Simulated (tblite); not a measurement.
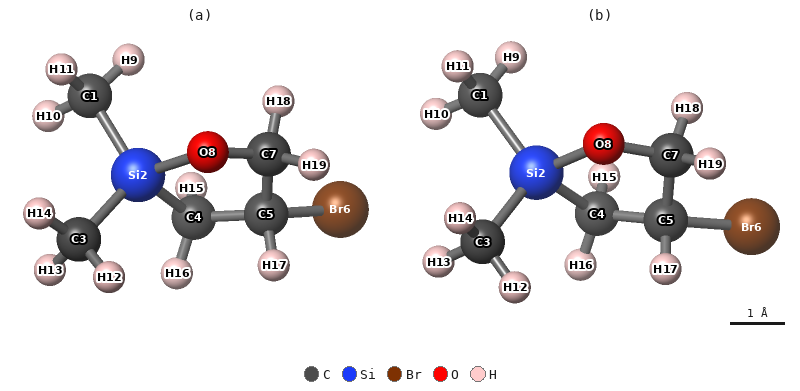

The structure of C5H11BrOSi before (left) and after (right) a relaxation, at one scale.

The picture is a ball-and-stick view, seen at a tilt.

All numbers below come from GFN2-xTB geometry optimisation, gas phase in tblite 0.8.0. 

Describe what moved and what it gained.

H14 moves most after the best rigid fit: 0.49 Å. Largest moves by element: H 0.49 Å, Br 0.48 Å, O 0.26 Å, C 0.19 Å, Si 0.07 Å. Among the contacts that change: Si2–O8 1.742 → 1.653 Å, C5–C7 1.469 → 1.526 Å, C1–Si2 1.842 → 1.897 Å, Si2–C3 1.847 → 1.898 Å. Among the angles between lasting bonds that change: Si2–O8–C7 105.3° → 114.1°, Si2–C4–H16 108.6° → 116.6°, C5–C7–H18 116.9° → 110.1°. Among other motions, torsion angles change about Si2–C3 by about 25°. After 103 geometry steps the energy has fallen by 0.571 eV. Cost: 0.92 s on 1 thread of Arm Neoverse V1, with other jobs on the host.
